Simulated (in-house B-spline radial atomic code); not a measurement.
# Rf³¹⁺: excited configurations in jj coupling

How much energy does it take to promote electrons of Rf³¹⁺ to other shells? Each configuration is solved by itself and compared with the reference.

Program: in-house B-spline radial atomic code version 1. Level of theory: Dirac-Hartree-Fock, average of configuration, Fermi nucleus, basis-set limit. These are calculated values, not measurements, unless marked.

**1. The system**

```
element       : rutherfordium (Z = 104)
charge        : +31
electrons     : 73
configuration : 1s2 2s2 2p6 3s2 3p6 3d10 4s2 4p6 4d10 4f14 5s2 5p6 5d-4 5d+1
Hamiltonian   : Dirac-Coulomb
nucleus       : Fermi, rms radius 5.953 fm
```

In configurations, a minus sign after the shell means j = l − 1/2 and a plus sign j = l + 1/2; the count of electrons follows.

Settings of the run:

```ini
Z = 104
electrons = 73.0
configuration = 1s2 2s2 2p6 3s2 3p6 3d10 4s2 4p6 4d10 4f14 5s2 5p6 5d-4 5d+1
hamiltonian = dirac
method = hf
spin_polarised = False
nucleus = fermi
rms_radius = 5.953235317554127
mass_number = 267
atomic_mass = 267.121787
speed_of_light = 137.035999084
```

The reference is known from an earlier run: -38286.157311 hartree in all. Up to eight levels, counted from the top:

```csv
orbital,occupation,energy (eV),<r> (bohr)
4d5/2,6,-2068.68,0.2976
4f5/2,6,-1629.18,0.2773
4f7/2,8,-1603.74,0.2821
5s1/2,2,-1394.48,0.5067
5p1/2,2,-1300.62,0.5152
5p3/2,4,-1141.41,0.5753
5d3/2,4,-999.13,0.5960
5d5/2,1,-972.66,0.6127
```

**2. Run with 1s2 2s2 2p6 3s2 3p6 3d10 4s2 4p6 4d-3 4d+6 4f14 5s2 5p6 5d-3 5d+2 7f+1**

Settings: those of step 1 with these lines changed.

```diff
@@ -2,3 +2,3 @@
 electrons = 73.0
-configuration = 1s2 2s2 2p6 3s2 3p6 3d10 4s2 4p6 4d10 4f14 5s2 5p6 5d-4 5d+1
+configuration = 1s2 2s2 2p6 3s2 3p6 3d10 4s2 4p6 4d-3 4d+6 4f14 5s2 5p6 5d-3 5d+2 7f+1
 hamiltonian = dirac
```

Main fields of the result record, rounded:

```text
status: converged
iterations: 16
energy [hartree]: {"total": -38219.3191685, "kinetic": 50804.7376838, "nuclear": -99742.0375743, "coulomb": 11258.0275755, "exact_exchange": -540.0468535}
breit [hartree]: {"gaunt": 66.07324, "retardation": -6.81761, "frequency_dependence": -1.821433}
qed [hartree]: {"self_energy": 59.27767, "uehling": -18.24156, "wichmann_kroll": 1.096321}
recoil [hartree]: 0.04161283
total_with_corrections [hartree]: -38119.7109213
orbitals [hartree, bohr; first row names the columns]:
  - ["name", "occ", "eps", "<r>"]
  - ["1s1/2", 2.0, -5845.5753, 0.011245]
  - ["2s1/2", 2.0, -1184.1287, 0.046233]
  - ["2p1/2", 2.0, -1147.6439, 0.036676]
  - ["2p3/2", 4.0, -883.12751, 0.048646]
  - ["3s1/2", 2.0, -340.23123, 0.12118]
  - ["3p1/2", 2.0, -323.41776, 0.11295]
  - ["3p3/2", 4.0, -259.877, 0.13413]
  - ["3d3/2", 4.0, -234.12479, 0.11512]
  - ["3d5/2", 6.0, -222.44603, 0.12097]
  - ["4s1/2", 2.0, -119.37204, 0.25934]
  - ["4p1/2", 2.0, -111.25971, 0.25563]
  - ["4p3/2", 4.0, -93.400499, 0.29326]
  - ["4d3/2", 3.0, -76.405426, 0.26791]
  - ["4d5/2", 6.0, -77.863967, 0.29605]
  - ["4f5/2", 6.0, -61.602047, 0.27516]
  - ["4f7/2", 8.0, -60.833524, 0.27998]
  - ["5s1/2", 2.0, -52.447958, 0.50269]
  - ["5p1/2", 2.0, -48.847071, 0.51046]
  - ["5p3/2", 4.0, -43.061128, 0.56948]
  - ["5d3/2", 3.0, -42.410515, 0.60549]
  - ["5d5/2", 2.0, -36.74631, 0.60468]
  - ["7f7/2", 1.0, -13.046564, 1.6655]
sum_r [bohr^k]: {"-1": 959.483, "1": 20.24324, "2": 10.86017}
energy_minus_base [hartree]: 66.8381426
energy_minus_base_with_corrections [hartree]: 66.7219916
```

It took 2.6 s on 1 thread, shared host.

energy_minus_base is the energy less that of the reference run.

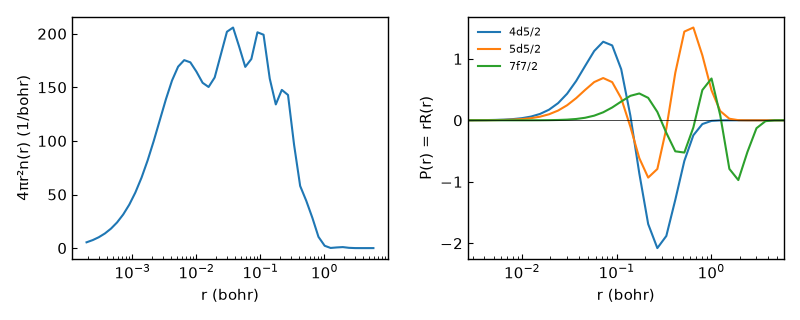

Radial density (left) and the radial functions of 4d5/2, 5d5/2, 7f7/2 (right).

Clear maxima of the radial density (full grid of the record): 0.0065, 0.037, 0.090, 0.22, 1.9 bohr.

X-ray form factor of the spherical density:

```csv
sinθ/λ (1/Å),f (electrons)
0,73.000
0.1,72.224
0.2,70.144
0.3,67.253
0.4,63.885
0.6,56.160
0.8,48.180
1,41.286
1.4,31.203
1.8,24.376
2.5,16.893
4,10.836
6,6.340
```

**3. 1s2 2s2 2p6 3s2 3p6 3d10 4s2 4p6 4d10 4f14 5s2 5p6 5d+5**

Settings: those of step 2 with these lines changed.

```diff
@@ -2,3 +2,3 @@
 electrons = 73.0
-configuration = 1s2 2s2 2p6 3s2 3p6 3d10 4s2 4p6 4d-3 4d+6 4f14 5s2 5p6 5d-3 5d+2 7f+1
+configuration = 1s2 2s2 2p6 3s2 3p6 3d10 4s2 4p6 4d10 4f14 5s2 5p6 5d+5
 hamiltonian = dirac
```

Main fields:

```text
status: converged
iterations: 9
energy [hartree]: {"total": -38282.5288623, "kinetic": 50865.14211, "nuclear": -99994.0247438, "coulomb": 11394.4166713, "exact_exchange": -548.062899759}
breit [hartree]: {"gaunt": 66.16521, "retardation": -6.832015, "frequency_dependence": -1.821479}
qed [hartree]: {"self_energy": 59.26983, "uehling": -18.23815, "wichmann_kroll": 1.096118}
recoil [hartree]: 0.04159008
total_with_corrections [hartree]: -38182.8477638
orbitals [hartree, bohr; first row names the columns]:
  - ["name", "occ", "eps", "<r>"]
  - ["1s1/2", 2.0, -5843.1084, 0.011245]
  - ["2s1/2", 2.0, -1181.6902, 0.046237]
  - ["2p1/2", 2.0, -1145.1733, 0.036678]
  - ["2p3/2", 4.0, -880.71425, 0.048652]
  - ["3s1/2", 2.0, -338.05215, 0.12122]
  - ["3p1/2", 2.0, -321.21505, 0.11299]
  - ["3p3/2", 4.0, -257.73555, 0.13421]
  - ["3d3/2", 4.0, -231.93024, 0.11506]
  - ["3d5/2", 6.0, -220.28013, 0.12103]
  - ["4s1/2", 2.0, -117.65076, 0.25992]
  - ["4p1/2", 2.0, -109.65347, 0.25643]
  - ["4p3/2", 4.0, -91.766044, 0.29422]
  - ["4d3/2", 4.0, -79.270874, 0.28693]
  - ["4d5/2", 6.0, -76.245438, 0.29735]
  - ["4f5/2", 6.0, -59.951128, 0.277]
  - ["4f7/2", 8.0, -59.102314, 0.28208]
  - ["5s1/2", 2.0, -51.322386, 0.50644]
  - ["5p1/2", 2.0, -47.402638, 0.51356]
  - ["5p3/2", 4.0, -42.263108, 0.57479]
  - ["5d5/2", 5.0, -35.847867, 0.61183]
sum_r [bohr^k]: {"-1": 961.9059, "1": 19.033, "2": 8.020638}
energy_minus_base [hartree]: 3.62844888
energy_minus_base_with_corrections [hartree]: 3.58514915
```

Run time: 1.4 s. Hardware: 1 thread, shared host.

**4. Configuration 1s2 2s2 2p6 3s2 3p6 3d10 4s2 4p6 4d10 4f14 5s2 5p6 5d-1 5d+4**

Settings: those of step 3 with these lines changed.

```diff
@@ -2,3 +2,3 @@
 electrons = 73.0
-configuration = 1s2 2s2 2p6 3s2 3p6 3d10 4s2 4p6 4d10 4f14 5s2 5p6 5d+5
+configuration = 1s2 2s2 2p6 3s2 3p6 3d10 4s2 4p6 4d10 4f14 5s2 5p6 5d-1 5d+4
 hamiltonian = dirac
```

Main fields:

```text
status: converged
iterations: 9
energy [hartree]: {"total": -38283.3995565, "kinetic": 50867.8634767, "nuclear": -100000.10503, "coulomb": 11395.7181022, "exact_exchange": -546.876105777}
breit [hartree]: {"gaunt": 66.17637, "retardation": -6.831973, "frequency_dependence": -1.820731}
qed [hartree]: {"self_energy": 59.26763, "uehling": -18.23805, "wichmann_kroll": 1.096112}
recoil [hartree]: 0.04159141
total_with_corrections [hartree]: -38183.7086094
orbitals [hartree, bohr; first row names the columns]:
  - ["name", "occ", "eps", "<r>"]
  - ["1s1/2", 2.0, -5843.0488, 0.011245]
  - ["2s1/2", 2.0, -1181.6396, 0.046237]
  - ["2p1/2", 2.0, -1145.1378, 0.036679]
  - ["2p3/2", 4.0, -880.65187, 0.048652]
  - ["3s1/2", 2.0, -338.0139, 0.12122]
  - ["3p1/2", 2.0, -321.18215, 0.11299]
  - ["3p3/2", 4.0, -257.69461, 0.13421]
  - ["3d3/2", 4.0, -231.91406, 0.11505]
  - ["3d5/2", 6.0, -220.22839, 0.12104]
  - ["4s1/2", 2.0, -117.61655, 0.25993]
  - ["4p1/2", 2.0, -109.64042, 0.2564]
  - ["4p3/2", 4.0, -91.727138, 0.29424]
  - ["4d3/2", 4.0, -79.274759, 0.28689]
  - ["4d5/2", 6.0, -76.190136, 0.29741]
  - ["4f5/2", 6.0, -59.931653, 0.27706]
  - ["4f7/2", 8.0, -59.061301, 0.28208]
  - ["5s1/2", 2.0, -51.303579, 0.5065]
  - ["5p1/2", 2.0, -47.501538, 0.51398]
  - ["5p3/2", 4.0, -42.184045, 0.5749]
  - ["5d3/2", 1.0, -36.722221, 0.59521]
  - ["5d5/2", 4.0, -35.822271, 0.61205]
sum_r [bohr^k]: {"-1": 961.9644, "1": 19.0193, "2": 8.001764}
energy_minus_base [hartree]: 2.75775462
energy_minus_base_with_corrections [hartree]: 2.72430352
```

Run time: 1.5 s. Hardware: 1 thread, shared host.

**5. The excitation energies**

| net move | configuration | energy above the reference (eV) | with Breit, QED, recoil (eV) | largest <r> (bohr) |
| --- | --- | --- | --- | --- |
| 3×5d3/2 → 3×5d5/2 | 1s2 2s2 2p6 3s2 3p6 3d10 4s2 4p6 4d10 4f14 5s2 5p6 5d-1 5d+4 | 75.042 | 74.132 | 0.612 |
| 4×5d3/2 → 4×5d5/2 | 1s2 2s2 2p6 3s2 3p6 3d10 4s2 4p6 4d10 4f14 5s2 5p6 5d+5 | 98.735 | 97.557 | 0.612 |
| 4d3/2, 5d3/2 → 5d5/2, 7f7/2 | 1s2 2s2 2p6 3s2 3p6 3d10 4s2 4p6 4d-3 4d+6 4f14 5s2 5p6 5d-3 5d+2 7f+1 | 1818.76 | 1815.60 | 1.67 |

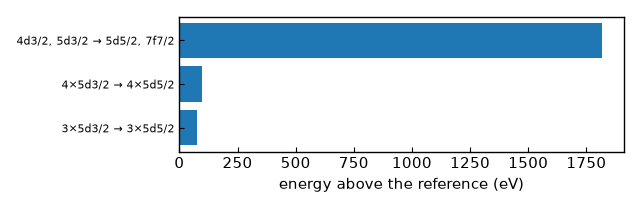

Energy of each configuration above the reference.

**Reading.** At the bottom stands 3×5d3/2 → 3×5d5/2 (75.042 eV), at the top 4d3/2, 5d3/2 → 5d5/2, 7f7/2 (1818.76 eV). 1 of them lies more than 2 % above the ionisation threshold that Koopmans' theorem gives (972.66 eV), where such states can decay by emitting an electron. Two partly filled shells share a symmetry and can mix in the average, which may lower the energy, for: 4d3/2, 5d3/2 → 5d5/2, 7f7/2. These are averages over configurations, without correlation, not spectroscopic levels.
